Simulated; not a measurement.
# The MXene Ta₂N as photoemission might map it

The MXene sheet Ta₂N, without end groups, relaxed in the plane (a = 3.070 Å in the plane for the 1 × 1 cell; the run's own cell, to which the k-points belong, is 2 × 2). On the left, the states along lines of the zone; on the right, cuts at fixed wave vector, each scaled to its own maximum. Calculated with the PBEsol functional (a plane-wave cutoff of 420 eV and 6 × 6 × 1 k-points). Zero is the Fermi level.

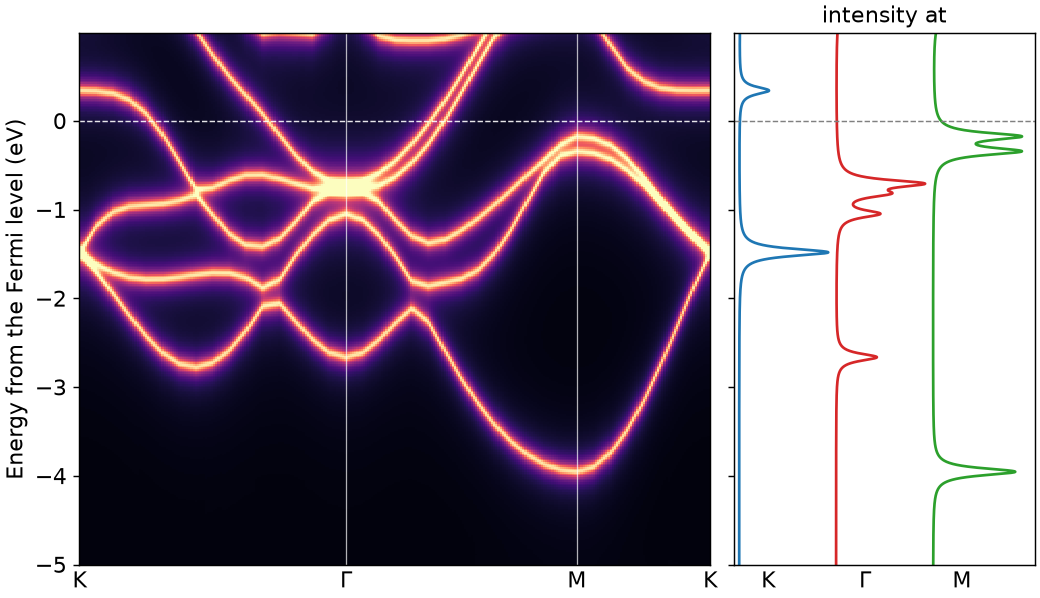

Bands cross the Fermi level on this path, so the sheet is a metal in this calculation. The curve at Γ has its uppermost filled peaks at −0.71, −0.81 and −1.05 eV.

For this picture levels are drawn 100 meV wide (full width at half height), and joined by number between the computed points, so a crossing can look like a narrow gap; bright means much weight. No photoemission matrix elements are included. Photoemission itself sees only the part below zero. Spin–orbit coupling is left out; with Ta it would split and shift some states.

The run (SCF, states at listed k-points and DOS, PBEsol, spin-polarised, Ta2N, 12 atoms, k-mesh 6×6×1, cutoff 420 eV) took 2.3 min on 4 threads of Arm Neoverse V2, shared host.
